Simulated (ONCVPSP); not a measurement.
Au: pseudopotential generation (part 1 of 2)

System: gold (Au, Z = 79), core [Kr] 4d10 4f14, reference valence 5s2 5p6 5d10 6s1, valence charge 19.
Method: ONCV potential, PBE, fully relativistic, made with ONCVPSP 4.0.1.

**The program's output (extracts)**
```
ONCVPSP  (Optimized Norm-Conservinng Vanderbilt PSeudopotential)
relativistic version 4.0.1

#   n    l    f        energy (Ha)
    1    0    2.00    -2.9640719D+03
    2    0    2.00    -5.2254295D+02
    2    1    6.00    -4.3353477D+02    -5.0100331D+02
    3    0    2.00    -1.2331907D+02
    3    1    6.00    -9.8764731D+01    -1.1365341D+02
    3    2   10.00    -7.9554891D+01    -8.2754052D+01
    4    0    2.00    -2.6765300D+01
    4    1    6.00    -1.9075271D+01    -2.2645482D+01
    4    2   10.00    -1.1680170D+01    -1.2344908D+01
    4    3   14.00    -2.9109024D+00    -3.0509526D+00
    5    0    2.00    -3.9729321D+00
    5    1    6.00    -2.0339435D+00    -2.6393128D+00
    5    2   10.00    -2.3194165D-01    -2.8800108D-01
    6    0    1.00    -2.1242750D-01

Reference configufation results
  iterations    28
  all-electron total energy (Ha)   -1.90480965D+04

Begin loop to  construct optimized pseudo wave functions
and semi-local pseudopoentials for all angular momenta

Calculating optimized projector #   1

 for l=   0

    Fraction of norm inside rc  0.945153
    Optimizing pswf for qcut=   6.70 a_B^-1,  ecut=  22.42 Ha
    Residual kinetic energy error=  7.92D-04 Ha

    Energy error per electron        Cutoff
         Ha          eV             Ha
         0.01000     0.27211       16.60
         0.00100     0.02721       22.27
         0.00010     0.00272       55.46
         0.00001     0.00027       78.84

Calculating optimized projector #   2

 for l=   0

    Fraction of norm inside rc  0.053042
    Optimizing pswf for qcut=   6.70 a_B^-1,  ecut=  22.42 Ha
    Residual kinetic energy error=  5.30D-04 Ha

    Energy error per electron        Cutoff
         Ha          eV             Ha
         0.01000     0.27211       13.63
         0.00100     0.02721       20.76
         0.00010     0.00272       39.93
         0.00001     0.00027       73.74

   Wellstate for l =  1  n =  7 kap= -2
     eigenvalue =   2.3161
     asymptotic potential =   2.8161
     half-point radius =  3.0410

   Wellstate for l =  1  n =  8 kap= -2
     eigenvalue =   6.6661
     asymptotic potential =   7.1661
     half-point radius =  2.5948

Calculating optimized projector #   1

 for l=   1

    Fraction of norm inside rc  0.594723
    Optimizing pswf for qcut=   7.30 a_B^-1,  ecut=  26.61 Ha
    Residual kinetic energy error=  8.00D-03 Ha

    Energy error per electron        Cutoff
         Ha          eV             Ha
         0.01000     0.27211       25.55
         0.00100     0.02721      121.47
         0.00010     0.00272      155.13
         0.00001     0.00027      204.46

Calculating optimized projector #   2

 for l=   1

    Fraction of norm inside rc  0.049723
    Optimizing pswf for qcut=   7.30 a_B^-1,  ecut=  26.61 Ha
    Residual kinetic energy error=  3.36D-03 Ha

    Energy error per electron        Cutoff
         Ha          eV             Ha
         0.01000     0.27211       20.79
         0.00100     0.02721       33.80
         0.00010     0.00272       92.00
         0.00001     0.00027      186.17

Calculating optimized projector #   3

 for l=   1

    Fraction of norm inside rc  0.039279
    Optimizing pswf for qcut=   7.30 a_B^-1,  ecut=  26.61 Ha
    Residual kinetic energy error=  1.02D-02 Ha

    Energy error per electron        Cutoff
         Ha          eV             Ha
         0.01000     0.27211       26.69
         0.00100     0.02721       63.33
         0.00010     0.00272      216.46
         0.00001     0.00027      257.08

   Wellstate for l =  1  n =  7 kap=  1
     eigenvalue =   1.7107

   Wellstate for l =  1  n =  8 kap=  1
     eigenvalue =   6.5791

Calculating optimized projector #   1

 for l=   1

    Fraction of norm inside rc  0.704293
    Optimizing pswf for qcut=   7.30 a_B^-1,  ecut=  26.61 Ha
    Residual kinetic energy error=  8.26D-03 Ha

    Energy error per electron        Cutoff
         Ha          eV             Ha
         0.01000     0.27211       25.36
         0.00100     0.02721      129.22
         0.00010     0.00272      158.42
         0.00001     0.00027      213.24

Calculating optimized projector #   2

 for l=   1

    Fraction of norm inside rc  0.047982
    Optimizing pswf for qcut=   7.30 a_B^-1,  ecut=  26.61 Ha
    Residual kinetic energy error=  3.70D-03 Ha

    Energy error per electron        Cutoff
         Ha          eV             Ha
         0.01000     0.27211       14.47
         0.00100     0.02721       35.46
         0.00010     0.00272       97.94
         0.00001     0.00027      160.38

Calculating optimized projector #   3

 for l=   1

    Fraction of norm inside rc  0.044946
    Optimizing pswf for qcut=   7.30 a_B^-1,  ecut=  26.61 Ha
    Residual kinetic energy error=  1.08D-02 Ha

    Energy error per electron        Cutoff
         Ha          eV             Ha
         0.01000     0.27211       27.01
         0.00100     0.02721       58.41
         0.00010     0.00272      146.64
         0.00001     0.00027      245.25

   Wellstate for l =  2  n =  8 kap= -3
     eigenvalue =   3.6681
     asymptotic potential =   4.1681
     half-point radius =  3.9934

Calculating optimized projector #   1

 for l=   2

    Fraction of norm inside rc  0.794693
    Optimizing pswf for qcut=   7.79 a_B^-1,  ecut=  30.37 Ha
    Residual kinetic energy error=  4.21D-08 Ha

    Energy error per electron        Cutoff
         Ha          eV             Ha
         0.01000     0.27211       14.88
         0.00100     0.02721       19.03
         0.00010     0.00272       22.39
         0.00001     0.00027       25.27

Calculating optimized projector #   2

 for l=   2

    Fraction of norm inside rc  0.158440
    Optimizing pswf for qcut=   7.79 a_B^-1,  ecut=  30.37 Ha
    Residual kinetic energy error=  5.08D-07 Ha

    Energy error per electron        Cutoff
         Ha          eV             Ha
         0.01000     0.27211       16.27
         0.00100     0.02721       20.48
         0.00010     0.00272       24.07
         0.00001     0.00027       26.96

   Wellstate for l =  2  n =  8 kap=  2
     eigenvalue =   3.6120

Calculating optimized projector #   1

 for l=   2

    Fraction of norm inside rc  0.829621
    Optimizing pswf for qcut=   7.79 a_B^-1,  ecut=  30.37 Ha
    Residual kinetic energy error=  6.01D-08 Ha

    Energy error per electron        Cutoff
         Ha          eV             Ha
         0.01000     0.27211       15.50
         0.00100     0.02721       19.55
         0.00010     0.00272       22.86
         0.00001     0.00027       25.61

Calculating optimized projector #   2

 for l=   2

    Fraction of norm inside rc  0.161995
    Optimizing pswf for qcut=   7.79 a_B^-1,  ecut=  30.37 Ha
    Residual kinetic energy error=  8.31D-07 Ha

    Energy error per electron        Cutoff
         Ha          eV             Ha
         0.01000     0.27211       16.80
         0.00100     0.02721       21.10
         0.00010     0.00272       24.69
         0.00001     0.00027       27.50

Construct Vanderbilt / Kleinmman-Bylander projectors

B matrix Hermiticity error, ll=  0  kap= -1
   1   2    6.5130D-04

  Orthonormal projector coefficients  2.7733E+01  3.4471E+00

B matrix Hermiticity error, ll=  1  kap= -2
   1   2   -7.8760D-04
   1   3    1.5610D-03
   2   3    3.2335D-04

  Orthonormal projector coefficients  5.5505E+01  1.9620E+01  3.6947E+00

B matrix Hermiticity error, ll=  1  kap=  1
   1   2   -9.8719D-04
   1   3    1.8430D-03
   2   3    3.5291D-04

  Orthonormal projector coefficients  3.6816E+01  1.6097E+01  4.4383E+00

B matrix Hermiticity error, ll=  2  kap= -3
   1   2    3.5519D-04

  Orthonormal projector coefficients  1.5587E+01  1.9638E+00

B matrix Hermiticity error, ll=  2  kap=  2
   1   2    3.8169D-04

  Orthonormal projector coefficients  2.2886E+01  3.2060E+00

 Orthonormal scalar projector coefficients, l =  1
  4.5940E+01  1.8209E+01  4.3896E+00  3.0525E+00  6.8890E-02  3.9956E-03

 Orthonormal spin-orbit projector coefficients, l =  1
  2.5623E+01 -1.1067E+01 -2.2805E+00  1.7785E+00  3.2465E-01 -6.6101E-02

 Orthonormal scalar projector coefficients, l =  2
  1.8325E+01  2.6250E+00  1.6763E-02  3.1645E-05

 Orthonormal spin-orbit projector coefficients, l =  2
 -3.5563E+00  1.1192E-01  2.8821E-02 -9.8859E-04

Model core correction analysis
  based on d2Exc/dn_idn_j

d2excae - all-electron derivatives

   -2.470668D-02   -2.061720D-02   -9.703279D-03   -1.271311D-03
   -2.061847D-02   -1.933337D-02   -1.142222D-02   -1.490556D-03
   -9.724352D-03   -1.148692D-02   -1.097369D-02   -2.945570D-03
   -1.317249D-03   -1.659431D-03   -3.419676D-03   -2.485571D-03

d2excps - pseudofunction derivatives with no core correction

   -5.144521D-02   -3.376878D-02   -1.452412D-02   -3.292725D-03
   -3.377240D-02   -3.079763D-02   -1.704696D-02   -2.388516D-03
   -1.455639D-02   -1.714552D-02   -1.569558D-02   -4.142094D-03
   -3.363860D-03   -2.645360D-03   -4.863224D-03   -3.605924D-03

rms 2nd derivative error    9.150596E-03

Polynomial model core charge

d2excps - pseudofunction derivatives with core correction

   -2.539450D-02   -2.312526D-02   -1.182517D-02   -1.256875D-03
   -2.312706D-02   -2.451845D-02   -1.528003D-02   -1.671844D-03
   -1.185698D-02   -1.537786D-02   -1.517811D-02   -3.965053D-03
   -1.326270D-03   -1.927062D-03   -4.681690D-03   -3.425649D-03

rms 2nd derivative error    2.503896E-03

Pseudoatom total energy -137.415411

Diagnostic tests using Vanderbilt-Kleinman-Bylander pseudopotentials
  relativistic with J = L +/- 1/2 projectors

   l  kap   rcore       rmatch      e in        delta e    norm test   slope test

   0  -1   1.4573878   1.5016372  -3.9729321   0.0000146   1.0003807   1.0003697
   0  -1   1.4573878   1.5016372  -0.2124275   0.0000082   1.0000612   1.0000475

   1  -2   1.1541277   1.1891695  -2.0339435  -0.0000555   1.0002286   1.0002988
   1   1   1.1541277   1.1891695  -2.6393128  -0.0000057   1.0002761   1.0002889
   1  -2   1.1541277   1.1891695   2.3160565   0.0000165   1.0007091   1.0007091
   1   1   1.1541277   1.1891695   2.2290890   0.0000598   1.0007745   1.0007745
   1  -2   1.1541277   1.1891695   6.6660565   0.0003061   1.0009253   1.0009253
   1   1   1.1541277   1.1891695   6.5710091   0.0004738   1.0008802   1.0008802

   2  -3   2.1500268   2.2153062  -0.2319416  -0.0000008   1.0000620   1.0000776
   2   2   2.1500268   2.2153062  -0.2880011   0.0000023   1.0000688   1.0000708
   2  -3   2.1500268   2.2153062   3.6680584   0.0000388   1.0002142   1.0002142
   2   2   2.1500268   2.2153062   3.6488372   0.0000368   1.0002303   1.0002303

Diagnostic tests using Vanderbilt-Kleinman-Bylander pseudopotentials
  relativistic with scalar and spin-orbit non-local projectors

   l  kap   rcore       rmatch      e in        delta e    norm test   slope test

   0  -1   1.4573878   1.5016372  -3.9729321   0.0000146   1.0003807   1.0003697
   0  -1   1.4573878   1.5016372  -0.2124275   0.0000082   1.0000612   1.0000475

   1  -2   1.1541277   1.1891695  -2.0339435  -0.0003852   1.0002200   1.0000230
   1   1   1.1541277   1.1891695  -2.6393128  -0.0003548   1.0002721   1.0001247
   1  -2   1.1541277   1.1891695   2.3160565  -0.0002601   1.0006697   1.0006697
   1   1   1.1541277   1.1891695   2.2290890  -0.0000602   1.0007381   1.0007381
   1  -2   1.1541277   1.1891695   6.6660565   0.0002917   1.0009135   1.0009135
   1   1   1.1541277   1.1891695   6.5710091   0.0004636   1.0008890   1.0008890

   2  -3   2.1500268   2.2153062  -0.2319416  -0.0050927   1.0035804   0.9935890
   2   2   2.1500268   2.2153062  -0.2880011  -0.0058246   1.0039224   0.9945074
   2  -3   2.1500268   2.2153062   3.6680584  -0.0000824   0.9998372   0.9998372
   2   2   2.1500268   2.2153062   3.6488372  -0.0004012   1.0000476   1.0000476

Ghost test for J = L + 1/2

 Testing for bound ghosts
   n   l    E NL Schr. Eq   E Basis Diag.   E Cutoff

       0                       -6.582895     89.71  WARNING - GHOST(-)
   1   0       -3.972918       -3.972903     89.71
   2   0       -0.212419       -0.132204     89.71

   2   1       -2.033999       -2.033285    296.75

   3   2       -0.231942       -0.231492     74.69

 Testing for highly-localized positive-energy ghosts
       l    <radius>/rc     E Basis Diag.   E Cutoff

       1        0.375832       14.918645    296.75  WARNING - GHOST(+)

       1        0.992415      246.031264    296.75  WARNING - GHOST(+)

       2        0.996411       18.023209     74.69  WARNING - GHOST(+)

Ghost test for J = L - 1/2

 Testing for bound ghosts
   n   l    E NL Schr. Eq   E Basis Diag.   E Cutoff

       0                       -6.582895     89.71  WARNING - GHOST(-)
   1   0       -3.972918       -3.972903     89.71
   2   0       -0.212419       -0.132204     89.71

   2   1       -2.639319       -2.639136    296.75

   3   2       -0.287999       -0.287755     74.69

 Testing for highly-localized positive-energy ghosts
       l    <radius>/rc     E Basis Diag.   E Cutoff

       1        0.906947       21.960141    296.75  WARNING - GHOST(+)

       2        0.221798       26.452923     74.69  WARNING - GHOST(+)

Test configuration 0

   n   l kap    f        eae           eps        diff
   1   0  -1  2.0000-2964.07192164
   2   0  -1  2.0000 -522.54295263
   2   1  -2  4.0000 -433.53477167
   2   1   1  2.0000 -501.00330787
   3   0  -1  2.0000 -123.31907158
   3   1  -2  4.0000  -98.76473052
   3   1   1  2.0000 -113.65341220
   3   2  -3  6.0000  -79.55489079
   3   2   2  4.0000  -82.75405189
   4   0  -1  2.0000  -26.76530042
   4   1  -2  4.0000  -19.07527050
   4   1   1  2.0000  -22.64548187
   4   2  -3  6.0000  -11.68016999
   4   2   2  4.0000  -12.34490780
   4   3  -4  8.0000   -2.91090244
   4   3   3  6.0000   -3.05095257
   5   0  -1  2.0000   -3.97293213   -3.97291754    1.46E-05
   5   1  -2  4.0000   -2.03394354   -2.03399899   -5.55E-05
   5   1   1  2.0000   -2.63931281   -2.63931855   -5.74E-06
   5   2  -3  6.0000   -0.23194165   -0.23194248   -8.33E-07
   5   2   2  4.0000   -0.28800108   -0.28799880    2.28E-06
   6   0  -1  1.0000   -0.21242750   -0.21241934    8.16E-06

    Total energies and differences
      AE_ref= -1.90480965E+04  AE_tst= -1.90480965E+04  dif=  0.00E+00
      PS_ref= -1.37415411E+02  PS_tst= -1.37415411E+02  dif=  1.22E-12
      PSP excitation error= -1.22E-12

Test configuration 1

   n   l kap    f        eae           eps        diff
   1   0  -1  2.0000-2964.38469095
   2   0  -1  2.0000 -522.85229136
   2   1  -2  4.0000 -433.84411468
   2   1   1  2.0000 -501.31290544
   3   0  -1  2.0000 -123.62900212
   3   1  -2  4.0000  -99.07467948
   3   1   1  2.0000 -113.96331933
   3   2  -3  6.0000  -79.86456781
   3   2   2  4.0000  -83.06369816
   4   0  -1  2.0000  -27.07572728
   4   1  -2  4.0000  -19.38567856
   4   1   1  2.0000  -22.95589097
   4   2  -3  6.0000  -11.99047607
   4   2   2  4.0000  -12.65521945
   4   3  -4  8.0000   -3.22130129
   4   3   3  6.0000   -3.36133989
   5   0  -1  2.0000   -4.28512488   -4.28702692   -1.90E-03
   5   1  -2  4.0000   -2.34839483   -2.34878804   -3.93E-04
   5   1   1  2.0000   -2.95254619   -2.95336928   -8.23E-04
   5   2  -3  6.0000   -0.54136310   -0.54132896    3.41E-05
   5   2   2  4.0000   -0.59895937   -0.59898074   -2.14E-05
   6   0  -1  0.0000   -0.48590603   -0.48590603    0.00E+00

    Total energies and differences
      AE_ref= -1.90480965E+04  AE_tst= -1.90477500E+04  dif=  3.46E-01
      PS_ref= -1.37415411E+02  PS_tst= -1.37068902E+02  dif=  3.47E-01
      PSP excitation error= -6.91E-05

Test configuration 2

   n   l kap    f        eae           eps        diff
   1   0  -1  2.0000-2964.87154194
   2   0  -1  2.0000 -523.34058789
   2   1  -2  4.0000 -434.33240130
   2   1   1  2.0000 -501.80110342
   3   0  -1  2.0000 -124.11629011
   3   1  -2  4.0000  -99.56193806
   3   1   1  2.0000 -114.45065701
   3   2  -3  6.0000  -80.35206616
   3   2   2  4.0000  -83.55123566
   4   0  -1  2.0000  -27.56238249
   4   1  -2  4.0000  -19.87228725
   4   1   1  2.0000  -23.44255053
   4   2  -3  6.0000  -12.47709332
   4   2   2  4.0000  -13.14185544
   4   3  -4  8.0000   -3.70756358
   4   3   3  6.0000   -3.84764234
   5   0  -1  2.0000   -4.76669735   -4.76828433   -1.59E-03
   5   1  -2  4.0000   -2.82194319   -2.82235432   -4.11E-04
   5   1   1  2.0000   -3.43087604   -3.43159347   -7.17E-04
   5   2  -3  5.4000   -0.97962482   -0.97959327    3.15E-05
   5   2   2  3.6000   -1.04230914   -1.04225970    4.94E-05
   6   0  -1  0.0000   -0.83621255   -0.83621255    0.00E+00

    Total energies and differences
      AE_ref= -1.90480965E+04  AE_tst= -1.90469699E+04  dif=  1.13E+00
      PS_ref= -1.37415411E+02  PS_tst= -1.36288786E+02  dif=  1.13E+00
      PSP excitation error= -4.75E-05

Test configuration 3

   n   l kap    f        eae           eps        diff
   1   0  -1  2.0000-2965.42143620
   2   0  -1  2.0000 -523.89243536
   2   1  -2  4.0000 -434.88426766
   2   1   1  2.0000 -502.35289535
   3   0  -1  2.0000 -124.66571070
   3   1  -2  4.0000 -100.11129105
   3   1   1  2.0000 -115.00021169
   3   2  -3  6.0000  -80.90190979
   3   2   2  4.0000  -84.10117028
   4   0  -1  2.0000  -28.11011913
   4   1  -2  4.0000  -20.41984734
   4   1   1  2.0000  -23.99028785
   4   2  -3  6.0000  -13.02458799
   4   2   2  4.0000  -13.68941773
   4   3  -4  8.0000   -4.25426739
   4   3   3  6.0000   -4.39443478
   5   0  -1  2.0000   -5.30413928   -5.30563591   -1.50E-03
   5   1  -2  4.0000   -3.34745534   -3.34795511   -5.00E-04
   5   1   1  2.0000   -3.96339807   -3.96408508   -6.87E-04
   5   2  -3  4.8000   -1.46516294   -1.46509086    7.21E-05
   5   2   2  3.2000   -1.53313156   -1.53290916    2.22E-04
   6   0  -1  0.0000   -1.22205217   -1.22205217    0.00E+00

    Total energies and differences
      AE_ref= -1.90480965E+04  AE_tst= -1.90457249E+04  dif=  2.37E+00
      PS_ref= -1.37415411E+02  PS_tst= -1.35043881E+02  dif=  2.37E+00
      PSP excitation error=  3.14E-05

Test configuration 4

   n   l kap    f        eae           eps        diff
   1   0  -1  2.0000-2964.64637631
   2   0  -1  2.0000 -523.09082650
   2   1  -2  4.0000 -434.08374258
   2   1   1  2.0000 -501.55512443
   3   0  -1  2.0000 -123.85943087
   3   1  -2  4.0000  -99.30513880
   3   1   1  2.0000 -114.19437807
   3   2  -3  6.0000  -80.09463454
   3   2   2  4.0000  -83.29395769
   4   0  -1  2.0000  -27.30396225
   4   1  -2  4.0000  -19.61359390
   4   1   1  2.0000  -23.18414053
   4   2  -3  6.0000  -12.21741764
   4   2   2  4.0000  -12.88240230
   4   3  -4  8.0000   -3.44467459
   4   3   3  6.0000   -3.58502513
   5   0  -1  2.0000   -4.47383214   -4.48350394   -9.67E-03
   5   1  -2  3.3333   -2.51422660   -2.51689400   -2.67E-03
   5   1   1  1.6667   -3.13137604   -3.13580385   -4.43E-03
   5   2  -3  6.0000   -0.65782273   -0.65773350    8.92E-05
   5   2   2  4.0000   -0.72128578   -0.72108576    2.00E-04
   6   0  -1  1.0000   -0.53408719   -0.53461127   -5.24E-04

    Total energies and differences
      AE_ref= -1.90480965E+04  AE_tst= -1.90456256E+04  dif=  2.47E+00
      PS_ref= -1.37415411E+02  PS_tst= -1.34942954E+02  dif=  2.47E+00
      PSP excitation error= -1.61E-03
```

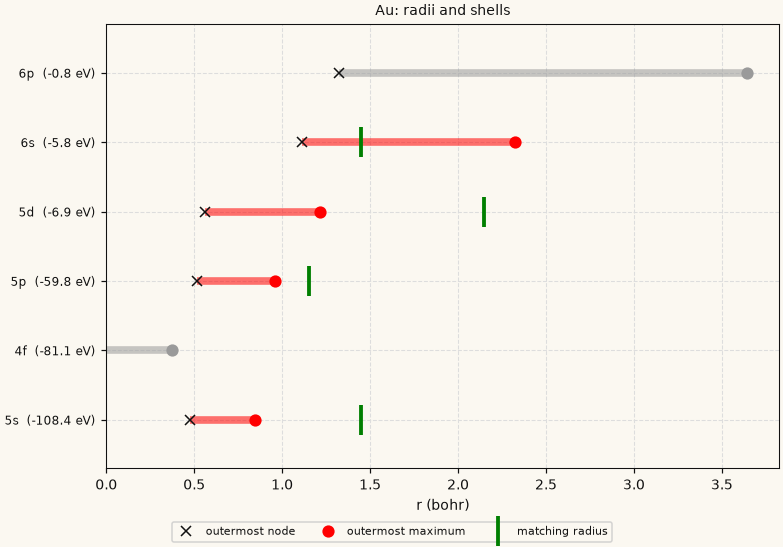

Fig. 1: Outer shells of the all-electron reference atom: each bar runs from the outermost node (or the nucleus) to the outermost maximum of u(r); the tick is the radius chosen for the pseudo-wave. Shells without a tick have no pseudo-wave of their own. Levels, nodes and maxima are from ld1.x, scalar-relativistic.

- Radii against the shells: 5s: 1.45 bohr, outside the maximum; 5p: 1.15 bohr, outside the maximum; 5d: 2.15 bohr, outside the maximum; 6s: 1.45 bohr, between node and maximum.

(Continued in part 2.) Outcome of the run: generated, with a ghost state.

The ONCVPSP run behind this took 5.6 s of wall time on one thread (processor not recorded).
